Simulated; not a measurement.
Molecular dynamics, with input and output: SnH$_{4}$O$_{2}$ (part 1 of 2)

- system: SnH$_{4}$O$_{2}$
- method: RKS PBE/def2-SVP

It belongs to a series of runs on one base structure; here: dynamics from the last frame of an earlier run. Figures and captions count atoms from 1; the log counts them from 0 in places.

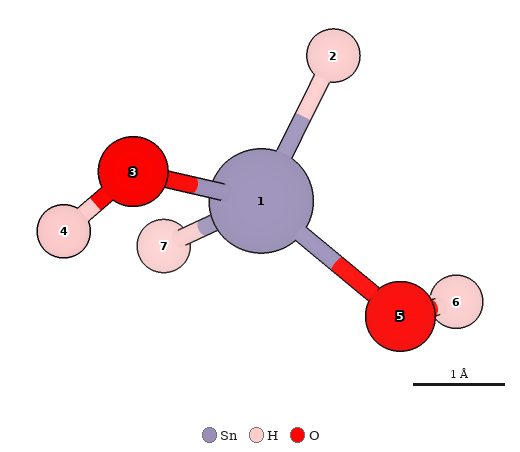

Fig. 1: The input geometry (ball-and-stick view, seen at a tilt; atoms are numbered from 1 in the order of the input). Sticks mark near contacts. Bond lengths as drawn: H–O 0.97 to 1.01 Å, H–Sn 1.77 to 1.79 Å and O–Sn 2.06 Å.

Results in brief:

```json
{"quantity": "outcome", "value": "finished"}
{"quantity": "mean temperature over the second half", "value": "958 K"}
{"quantity": "trajectory", "value": "166 steps, 41.5 fs"}
{"quantity": "ensemble", "value": "nvt_langevin"}
{"quantity": "temperature in the input", "value": "1000.0 K"}
{"quantity": "time step", "value": "0.25 fs"}
{"quantity": "potential energy (last step)", "value": "−9982.3976 eV"}
{"quantity": "mean-field energy (last step)", "value": "−9982.3976 eV"}
{"quantity": "largest force (length of the vector) (last step)", "value": "2.357 eV/Å"}
{"quantity": "hardware", "value": "1 thread of Arm Neoverse V1, 24 GiB of memory available, shared host"}
{"quantity": "wall time", "value": "4.9 min"}
{"quantity": "peak memory", "value": "0.14 GiB"}
```

Notes:

So short a trajectory is not equilibrated. The logged temperature at the start can lie below the typed one, since it is counted over all degrees of freedom.

Input file:
```yaml
crystal:
  periodic: [false, false, false]
  atoms:
    - { symbol: Sn, position_ang: [-0.079878, -0.16834, 0.331072] }
    - { symbol: H, position_ang: [0.430691, 0.868657, 1.693807] }
    - { symbol: O, position_ang: [1.70181, -0.449569, -0.670275] }
    - { symbol: H, position_ang: [1.713994, -1.251849, -1.278343] }
    - { symbol: O, position_ang: [-1.453726, 0.991337, -0.672927] }
    - { symbol: H, position_ang: [-2.090509, 1.150052, 0.044058] }
    - { symbol: H, position_ang: [-0.497783, -1.859543, 0.66583] }
basis:
  gaussian: { orbitals: def2-SVP }
hamiltonian:
  xc: pbe
md:
  timestep: 0.25
  n_steps: 166
  ensemble: nvt_langevin
  temperature: 1000.0
  initial_velocities: maxwell_boltzmann
  seed: 46649
  friction: 0.01
```

Run as:
```bash
dft run input.yaml --threads 1 --pin off --max-ram 2048MiB --backend cpu --events-out ev --progress --plain --runs-dir out
```

Log:
```
Engine: dft, aarch64-unknown-linux-gnu
Functional definition: PBE
  parameter kappa = 0.804
  parameter beta = 0.06672455060314922
  exchange = pbe_x(kappa = kappa, mu = beta*pi^2/3)
  correlation = pbe_c(beta = beta)
809 factors; their error is unknown
mean field evaluation 1: about -9970.2858 eV, gradient 8.0e1 eV
mean field evaluation 2: about -9800.4454 eV, gradient 2.4e2 eV
mean field evaluation 4: about -9981.4043 eV, gradient 2.1e1 eV
mean field evaluation 8: about -9982.4527 eV, gradient 2.1e-1 eV
mean field evaluation 16: about -9982.4353 eV, gradient 8.7e-5 eV
mean field -9982.43528855 eV, -366.8477305166 hartree, gradient 1.7e-5 eV, S^2 0.000000; 0 other end points of the search recorded, 0 dependent functions left out
the calculation of the forces begins
reference -9982.43532776 eV, -366.8477319576 hartree; 21, 21 occupied and 53, 53 virtual orbitals, 809 factors
md step     0: t =     0.00 fs  T =   857.1 K  F+E_penalty+E_count = -9982.43528855 eV  E_kin = 0.775560 eV  (26 SCF iters)
these checks for a lower state are left out or cut short: starts, cluster_reference, orbital_swaps, neighbouring_geometries, increment
809 factors; their error is unknown
mean field -9982.41006815 eV, -366.8468036840 hartree, gradient 1.4e-5 eV, S^2 0.000000; 0 other end points of the search recorded, 0 dependent functions left out
the calculation of the forces begins
reference -9982.41010743 eV, -366.8468051276 hartree; 21, 21 occupied and 53, 53 virtual orbitals, 809 factors
md step     1: t =     0.25 fs  T =   811.1 K  F+E_penalty+E_count = -9982.41006815 eV  E_kin = 0.733864 eV  (27 SCF iters)
[... from here on the SCF iterations and repeated set-up lines of each step are left out, up to the last step ...]
md step     2: t =     0.50 fs  T =   744.0 K  F+E_penalty+E_count = -9982.37883942 eV  E_kin = 0.673224 eV  (27 SCF iters)
md step     3: t =     0.75 fs  T =   730.8 K  F+E_penalty+E_count = -9982.34646937 eV  E_kin = 0.661201 eV  (27 SCF iters)
md step     4: t =     1.00 fs  T =   670.8 K  F+E_penalty+E_count = -9982.31679708 eV  E_kin = 0.606972 eV  (27 SCF iters)
md step     5: t =     1.25 fs  T =   642.0 K  F+E_penalty+E_count = -9982.29128003 eV  E_kin = 0.580925 eV  (27 SCF iters)
md step     6: t =     1.50 fs  T =   590.7 K  F+E_penalty+E_count = -9982.27259562 eV  E_kin = 0.534477 eV  (27 SCF iters)
md step     7: t =     1.75 fs  T =   577.9 K  F+E_penalty+E_count = -9982.26143220 eV  E_kin = 0.522859 eV  (27 SCF iters)
md step     8: t =     2.00 fs  T =   545.8 K  F+E_penalty+E_count = -9982.25755640 eV  E_kin = 0.493809 eV  (27 SCF iters)
md step     9: t =     2.25 fs  T =   572.6 K  F+E_penalty+E_count = -9982.26177217 eV  E_kin = 0.518070 eV  (26 SCF iters)
md step    10: t =     2.50 fs  T =   626.8 K  F+E_penalty+E_count = -9982.27386061 eV  E_kin = 0.567145 eV  (27 SCF iters)
md step    11: t =     2.75 fs  T =   650.5 K  F+E_penalty+E_count = -9982.29424895 eV  E_kin = 0.588623 eV  (27 SCF iters)
md step    12: t =     3.00 fs  T =   658.1 K  F+E_penalty+E_count = -9982.31962307 eV  E_kin = 0.595471 eV  (27 SCF iters)
md step    13: t =     3.25 fs  T =   727.3 K  F+E_penalty+E_count = -9982.34855749 eV  E_kin = 0.658077 eV  (27 SCF iters)
md step    14: t =     3.50 fs  T =   761.0 K  F+E_penalty+E_count = -9982.37932260 eV  E_kin = 0.688536 eV  (27 SCF iters)
md step    15: t =     3.75 fs  T =   792.7 K  F+E_penalty+E_count = -9982.40850298 eV  E_kin = 0.717266 eV  (27 SCF iters)
md step    16: t =     4.00 fs  T =   794.9 K  F+E_penalty+E_count = -9982.43296122 eV  E_kin = 0.719223 eV  (27 SCF iters)
md step    17: t =     4.25 fs  T =   799.3 K  F+E_penalty+E_count = -9982.44963108 eV  E_kin = 0.723212 eV  (27 SCF iters)
md step    18: t =     4.50 fs  T =   773.4 K  F+E_penalty+E_count = -9982.45669215 eV  E_kin = 0.699823 eV  (27 SCF iters)
md step    19: t =     4.75 fs  T =   789.9 K  F+E_penalty+E_count = -9982.45373009 eV  E_kin = 0.714725 eV  (27 SCF iters)
md step    20: t =     5.00 fs  T =   804.5 K  F+E_penalty+E_count = -9982.44066775 eV  E_kin = 0.727949 eV  (27 SCF iters)
md step    21: t =     5.25 fs  T =   792.7 K  F+E_penalty+E_count = -9982.41766414 eV  E_kin = 0.717259 eV  (27 SCF iters)
md step    22: t =     5.50 fs  T =   764.1 K  F+E_penalty+E_count = -9982.38560733 eV  E_kin = 0.691378 eV  (27 SCF iters)
md step    23: t =     5.75 fs  T =   744.3 K  F+E_penalty+E_count = -9982.34800856 eV  E_kin = 0.673472 eV  (27 SCF iters)
md step    24: t =     6.00 fs  T =   680.4 K  F+E_penalty+E_count = -9982.31123277 eV  E_kin = 0.615623 eV  (27 SCF iters)
md step    25: t =     6.25 fs  T =   692.4 K  F+E_penalty+E_count = -9982.28295885 eV  E_kin = 0.626488 eV  (27 SCF iters)
md step    26: t =     6.50 fs  T =   628.5 K  F+E_penalty+E_count = -9982.26541055 eV  E_kin = 0.568715 eV  (27 SCF iters)
md step    27: t =     6.75 fs  T =   629.3 K  F+E_penalty+E_count = -9982.25937331 eV  E_kin = 0.569446 eV  (27 SCF iters)
md step    28: t =     7.00 fs  T =   616.2 K  F+E_penalty+E_count = -9982.26739669 eV  E_kin = 0.557563 eV  (27 SCF iters)
md step    29: t =     7.25 fs  T =   655.4 K  F+E_penalty+E_count = -9982.28740665 eV  E_kin = 0.593002 eV  (27 SCF iters)
md step    30: t =     7.50 fs  T =   659.6 K  F+E_penalty+E_count = -9982.31417522 eV  E_kin = 0.596780 eV  (27 SCF iters)
md step    31: t =     7.75 fs  T =   723.3 K  F+E_penalty+E_count = -9982.34223602 eV  E_kin = 0.654436 eV  (27 SCF iters)
md step    32: t =     8.00 fs  T =   779.1 K  F+E_penalty+E_count = -9982.36703888 eV  E_kin = 0.704901 eV  (27 SCF iters)
md step    33: t =     8.25 fs  T =   770.7 K  F+E_penalty+E_count = -9982.38566028 eV  E_kin = 0.697366 eV  (27 SCF iters)
md step    34: t =     8.50 fs  T =   790.2 K  F+E_penalty+E_count = -9982.39705189 eV  E_kin = 0.714982 eV  (27 SCF iters)
md step    35: t =     8.75 fs  T =   836.0 K  F+E_penalty+E_count = -9982.39957738 eV  E_kin = 0.756465 eV  (27 SCF iters)
md step    36: t =     9.00 fs  T =   792.0 K  F+E_penalty+E_count = -9982.39136552 eV  E_kin = 0.716591 eV  (27 SCF iters)
md step    37: t =     9.25 fs  T =   772.5 K  F+E_penalty+E_count = -9982.37430512 eV  E_kin = 0.699002 eV  (27 SCF iters)
md step    38: t =     9.50 fs  T =   726.9 K  F+E_penalty+E_count = -9982.35150822 eV  E_kin = 0.657725 eV  (27 SCF iters)
md step    39: t =     9.75 fs  T =   685.0 K  F+E_penalty+E_count = -9982.32471983 eV  E_kin = 0.619783 eV  (26 SCF iters)
md step    40: t =    10.00 fs  T =   674.1 K  F+E_penalty+E_count = -9982.29648135 eV  E_kin = 0.609948 eV  (27 SCF iters)
md step    41: t =    10.25 fs  T =   641.2 K  F+E_penalty+E_count = -9982.26799173 eV  E_kin = 0.580135 eV  (27 SCF iters)
md step    42: t =    10.50 fs  T =   567.2 K  F+E_penalty+E_count = -9982.24297633 eV  E_kin = 0.513215 eV  (27 SCF iters)
md step    43: t =    10.75 fs  T =   533.1 K  F+E_penalty+E_count = -9982.22606606 eV  E_kin = 0.482347 eV  (27 SCF iters)
md step    44: t =    11.00 fs  T =   522.8 K  F+E_penalty+E_count = -9982.21698253 eV  E_kin = 0.473073 eV  (27 SCF iters)
md step    45: t =    11.25 fs  T =   510.9 K  F+E_penalty+E_count = -9982.21678620 eV  E_kin = 0.462240 eV  (27 SCF iters)
md step    46: t =    11.50 fs  T =   538.0 K  F+E_penalty+E_count = -9982.22618186 eV  E_kin = 0.486833 eV  (27 SCF iters)
md step    47: t =    11.75 fs  T =   570.9 K  F+E_penalty+E_count = -9982.24282679 eV  E_kin = 0.516581 eV  (27 SCF iters)
md step    48: t =    12.00 fs  T =   607.3 K  F+E_penalty+E_count = -9982.26436577 eV  E_kin = 0.549459 eV  (27 SCF iters)
md step    49: t =    12.25 fs  T =   662.4 K  F+E_penalty+E_count = -9982.28868901 eV  E_kin = 0.599327 eV  (27 SCF iters)
md step    50: t =    12.50 fs  T =   654.5 K  F+E_penalty+E_count = -9982.31325112 eV  E_kin = 0.592179 eV  (27 SCF iters)
md step    51: t =    12.75 fs  T =   682.6 K  F+E_penalty+E_count = -9982.33685971 eV  E_kin = 0.617601 eV  (27 SCF iters)
md step    52: t =    13.00 fs  T =   733.7 K  F+E_penalty+E_count = -9982.35781081 eV  E_kin = 0.663850 eV  (27 SCF iters)
md step    53: t =    13.25 fs  T =   744.9 K  F+E_penalty+E_count = -9982.37236451 eV  E_kin = 0.673968 eV  (27 SCF iters)
md step    54: t =    13.50 fs  T =   728.9 K  F+E_penalty+E_count = -9982.37875150 eV  E_kin = 0.659524 eV  (27 SCF iters)
md step    55: t =    13.75 fs  T =   743.9 K  F+E_penalty+E_count = -9982.37603886 eV  E_kin = 0.673124 eV  (27 SCF iters)
md step    56: t =    14.00 fs  T =   694.5 K  F+E_penalty+E_count = -9982.36367856 eV  E_kin = 0.628363 eV  (27 SCF iters)
md step    57: t =    14.25 fs  T =   650.7 K  F+E_penalty+E_count = -9982.34298564 eV  E_kin = 0.588784 eV  (27 SCF iters)
md step    58: t =    14.50 fs  T =   639.3 K  F+E_penalty+E_count = -9982.31588433 eV  E_kin = 0.578424 eV  (27 SCF iters)
md step    59: t =    14.75 fs  T =   573.9 K  F+E_penalty+E_count = -9982.28552518 eV  E_kin = 0.519276 eV  (26 SCF iters)
md step    60: t =    15.00 fs  T =   519.7 K  F+E_penalty+E_count = -9982.25532610 eV  E_kin = 0.470239 eV  (27 SCF iters)
md step    61: t =    15.25 fs  T =   463.0 K  F+E_penalty+E_count = -9982.23134926 eV  E_kin = 0.418904 eV  (27 SCF iters)
md step    62: t =    15.50 fs  T =   453.4 K  F+E_penalty+E_count = -9982.21976679 eV  E_kin = 0.410272 eV  (27 SCF iters)
md step    63: t =    15.75 fs  T =   462.3 K  F+E_penalty+E_count = -9982.22081984 eV  E_kin = 0.418269 eV  (27 SCF iters)
md step    64: t =    16.00 fs  T =   500.1 K  F+E_penalty+E_count = -9982.23295354 eV  E_kin = 0.452524 eV  (27 SCF iters)
md step    65: t =    16.25 fs  T =   556.7 K  F+E_penalty+E_count = -9982.25619937 eV  E_kin = 0.503706 eV  (27 SCF iters)
md step    66: t =    16.50 fs  T =   562.7 K  F+E_penalty+E_count = -9982.28688202 eV  E_kin = 0.509177 eV  (27 SCF iters)
md step    67: t =    16.75 fs  T =   637.4 K  F+E_penalty+E_count = -9982.31970380 eV  E_kin = 0.576765 eV  (27 SCF iters)
md step    68: t =    17.00 fs  T =   708.7 K  F+E_penalty+E_count = -9982.34977483 eV  E_kin = 0.641218 eV  (27 SCF iters)
md step    69: t =    17.25 fs  T =   716.8 K  F+E_penalty+E_count = -9982.37260676 eV  E_kin = 0.648538 eV  (27 SCF iters)
md step    70: t =    17.50 fs  T =   730.8 K  F+E_penalty+E_count = -9982.38422748 eV  E_kin = 0.661243 eV  (27 SCF iters)
md step    71: t =    17.75 fs  T =   747.3 K  F+E_penalty+E_count = -9982.38455234 eV  E_kin = 0.676180 eV  (27 SCF iters)
md step    72: t =    18.00 fs  T =   768.2 K  F+E_penalty+E_count = -9982.37650419 eV  E_kin = 0.695125 eV  (27 SCF iters)
md step    73: t =    18.25 fs  T =   727.6 K  F+E_penalty+E_count = -9982.36323247 eV  E_kin = 0.658315 eV  (27 SCF iters)
md step    74: t =    18.50 fs  T =   711.1 K  F+E_penalty+E_count = -9982.34714741 eV  E_kin = 0.643461 eV  (27 SCF iters)
md step    75: t =    18.75 fs  T =   690.5 K  F+E_penalty+E_count = -9982.32922663 eV  E_kin = 0.624747 eV  (27 SCF iters)
md step    76: t =    19.00 fs  T =   715.5 K  F+E_penalty+E_count = -9982.31028050 eV  E_kin = 0.647383 eV  (27 SCF iters)
md step    77: t =    19.25 fs  T =   675.4 K  F+E_penalty+E_count = -9982.29191729 eV  E_kin = 0.611102 eV  (27 SCF iters)
md step    78: t =    19.50 fs  T =   675.9 K  F+E_penalty+E_count = -9982.27935913 eV  E_kin = 0.611594 eV  (27 SCF iters)
md step    79: t =    19.75 fs  T =   644.0 K  F+E_penalty+E_count = -9982.27538380 eV  E_kin = 0.582690 eV  (26 SCF iters)
md step    80: t =    20.00 fs  T =   630.7 K  F+E_penalty+E_count = -9982.27933715 eV  E_kin = 0.570626 eV  (27 SCF iters)
md step    81: t =    20.25 fs  T =   658.2 K  F+E_penalty+E_count = -9982.29204338 eV  E_kin = 0.595588 eV  (27 SCF iters)
md step    82: t =    20.50 fs  T =   683.9 K  F+E_penalty+E_count = -9982.31179110 eV  E_kin = 0.618838 eV  (26 SCF iters)
md step    83: t =    20.75 fs  T =   756.6 K  F+E_penalty+E_count = -9982.33817085 eV  E_kin = 0.684605 eV  (27 SCF iters)
md step    84: t =    21.00 fs  T =   742.5 K  F+E_penalty+E_count = -9982.37155477 eV  E_kin = 0.671868 eV  (27 SCF iters)
md step    85: t =    21.25 fs  T =   808.1 K  F+E_penalty+E_count = -9982.40953455 eV  E_kin = 0.731163 eV  (27 SCF iters)
md step    86: t =    21.50 fs  T =   871.7 K  F+E_penalty+E_count = -9982.44878749 eV  E_kin = 0.788717 eV  (27 SCF iters)
md step    87: t =    21.75 fs  T =   943.7 K  F+E_penalty+E_count = -9982.48557757 eV  E_kin = 0.853894 eV  (27 SCF iters)
md step    88: t =    22.00 fs  T =   983.8 K  F+E_penalty+E_count = -9982.51541552 eV  E_kin = 0.890129 eV  (26 SCF iters)
md step    89: t =    22.25 fs  T =  1038.5 K  F+E_penalty+E_count = -9982.53529240 eV  E_kin = 0.939615 eV  (26 SCF iters)
md step    90: t =    22.50 fs  T =  1032.7 K  F+E_penalty+E_count = -9982.54344544 eV  E_kin = 0.934386 eV  (26 SCF iters)
md step    91: t =    22.75 fs  T =  1098.0 K  F+E_penalty+E_count = -9982.53806828 eV  E_kin = 0.993526 eV  (26 SCF iters)
md step    92: t =    23.00 fs  T =  1072.8 K  F+E_penalty+E_count = -9982.51998749 eV  E_kin = 0.970654 eV  (27 SCF iters)
md step    93: t =    23.25 fs  T =   972.8 K  F+E_penalty+E_count = -9982.49260316 eV  E_kin = 0.880196 eV  (27 SCF iters)
md step    94: t =    23.50 fs  T =   907.6 K  F+E_penalty+E_count = -9982.46162324 eV  E_kin = 0.821201 eV  (27 SCF iters)
md step    95: t =    23.75 fs  T =   845.8 K  F+E_penalty+E_count = -9982.43293353 eV  E_kin = 0.765311 eV  (27 SCF iters)
md step    96: t =    24.00 fs  T =   855.7 K  F+E_penalty+E_count = -9982.41017552 eV  E_kin = 0.774214 eV  (27 SCF iters)
md step    97: t =    24.25 fs  T =   811.6 K  F+E_penalty+E_count = -9982.39813228 eV  E_kin = 0.734378 eV  (27 SCF iters)
md step    98: t =    24.50 fs  T =   807.1 K  F+E_penalty+E_count = -9982.40268878 eV  E_kin = 0.730293 eV  (27 SCF iters)
md step    99: t =    24.75 fs  T =   806.4 K  F+E_penalty+E_count = -9982.42544071 eV  E_kin = 0.729655 eV  (26 SCF iters)
md step   100: t =    25.00 fs  T =   858.8 K  F+E_penalty+E_count = -9982.46455902 eV  E_kin = 0.777081 eV  (27 SCF iters)
md step   101: t =    25.25 fs  T =   960.3 K  F+E_penalty+E_count = -9982.51329570 eV  E_kin = 0.868896 eV  (27 SCF iters)
md step   102: t =    25.50 fs  T =  1024.5 K  F+E_penalty+E_count = -9982.56192682 eV  E_kin = 0.926997 eV  (27 SCF iters)
md step   103: t =    25.75 fs  T =  1015.9 K  F+E_penalty+E_count = -9982.60229211 eV  E_kin = 0.919237 eV  (27 SCF iters)
md step   104: t =    26.00 fs  T =  1073.6 K  F+E_penalty+E_count = -9982.63045503 eV  E_kin = 0.971391 eV  (27 SCF iters)
md step   105: t =    26.25 fs  T =  1114.3 K  F+E_penalty+E_count = -9982.64622778 eV  E_kin = 1.008244 eV  (27 SCF iters)
md step   106: t =    26.50 fs  T =  1100.6 K  F+E_penalty+E_count = -9982.64974399 eV  E_kin = 0.995853 eV  (27 SCF iters)
md step   107: t =    26.75 fs  T =  1074.1 K  F+E_penalty+E_count = -9982.64262183 eV  E_kin = 0.971830 eV  (27 SCF iters)
md step   108: t =    27.00 fs  T =  1027.3 K  F+E_penalty+E_count = -9982.62679179 eV  E_kin = 0.929499 eV  (27 SCF iters)
md step   109: t =    27.25 fs  T =  1011.2 K  F+E_penalty+E_count = -9982.60500396 eV  E_kin = 0.914975 eV  (27 SCF iters)
md step   110: t =    27.50 fs  T =   984.7 K  F+E_penalty+E_count = -9982.57967136 eV  E_kin = 0.890972 eV  (27 SCF iters)
md step   111: t =    27.75 fs  T =  1003.6 K  F+E_penalty+E_count = -9982.55341458 eV  E_kin = 0.908110 eV  (27 SCF iters)
md step   112: t =    28.00 fs  T =   957.1 K  F+E_penalty+E_count = -9982.53069201 eV  E_kin = 0.866005 eV  (27 SCF iters)
md step   113: t =    28.25 fs  T =   930.2 K  F+E_penalty+E_count = -9982.51515126 eV  E_kin = 0.841649 eV  (27 SCF iters)
md step   114: t =    28.50 fs  T =   917.5 K  F+E_penalty+E_count = -9982.50872292 eV  E_kin = 0.830147 eV  (27 SCF iters)
md step   115: t =    28.75 fs  T =   873.6 K  F+E_penalty+E_count = -9982.51306970 eV  E_kin = 0.790432 eV  (27 SCF iters)
md step   116: t =    29.00 fs  T =   867.9 K  F+E_penalty+E_count = -9982.52751230 eV  E_kin = 0.785330 eV  (27 SCF iters)
md step   117: t =    29.25 fs  T =   910.0 K  F+E_penalty+E_count = -9982.54851736 eV  E_kin = 0.823409 eV  (27 SCF iters)
md step   118: t =    29.50 fs  T =   907.8 K  F+E_penalty+E_count = -9982.57185314 eV  E_kin = 0.821411 eV  (27 SCF iters)
md step   119: t =    29.75 fs  T =   920.0 K  F+E_penalty+E_count = -9982.59442592 eV  E_kin = 0.832438 eV  (26 SCF iters)
md step   120: t =    30.00 fs  T =   988.0 K  F+E_penalty+E_count = -9982.61480751 eV  E_kin = 0.893919 eV  (27 SCF iters)
md step   121: t =    30.25 fs  T =   936.0 K  F+E_penalty+E_count = -9982.63165850 eV  E_kin = 0.846954 eV  (27 SCF iters)
md step   122: t =    30.50 fs  T =   952.5 K  F+E_penalty+E_count = -9982.64454953 eV  E_kin = 0.861863 eV  (27 SCF iters)
md step   123: t =    30.75 fs  T =  1018.1 K  F+E_penalty+E_count = -9982.65283121 eV  E_kin = 0.921180 eV  (27 SCF iters)
md step   124: t =    31.00 fs  T =   987.6 K  F+E_penalty+E_count = -9982.65579594 eV  E_kin = 0.893629 eV  (27 SCF iters)
md step   125: t =    31.25 fs  T =   943.5 K  F+E_penalty+E_count = -9982.65473214 eV  E_kin = 0.853661 eV  (27 SCF iters)
```
